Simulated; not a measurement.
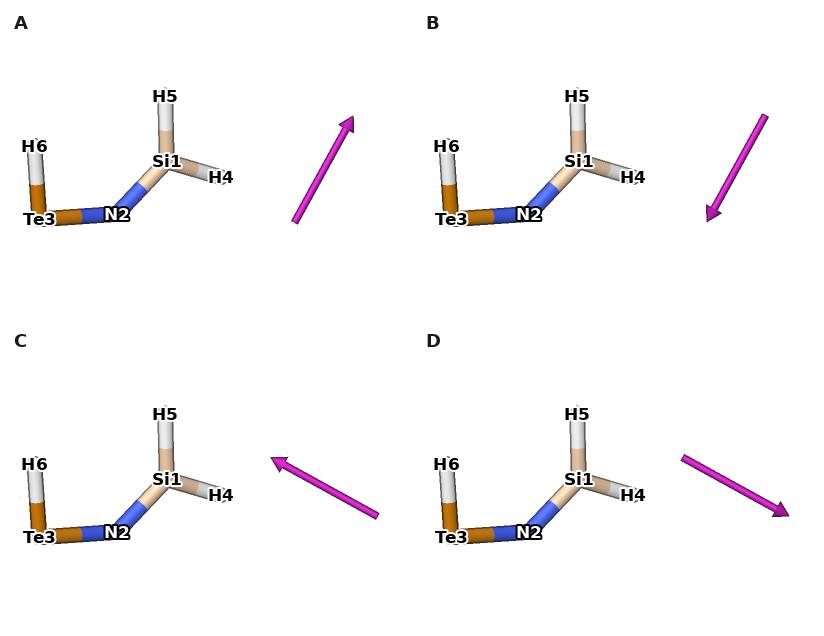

The same molecule four times, each with an arrow. The geometry was computed by an optimisation with PBE0-D4/def2-TZVP. No frequency run is at hand to confirm it as a minimum. Method: RKS PBE0-D4/def2-TZVP, core potentials on Te.

**Which arrow points along the dipole moment, from the negative to the positive end?**

A. The dipole moment is 2.07 D; it points from the side of Te3 to the side of H5 (the outermost atoms at the two ends).

Time and hardware: the PBE0-D4/def2-TZVP run behind this (6 atoms in its input) needed 24 s on 2 threads of Arm Neoverse V2. The host was shared, so the time is rough. The program was a development build.
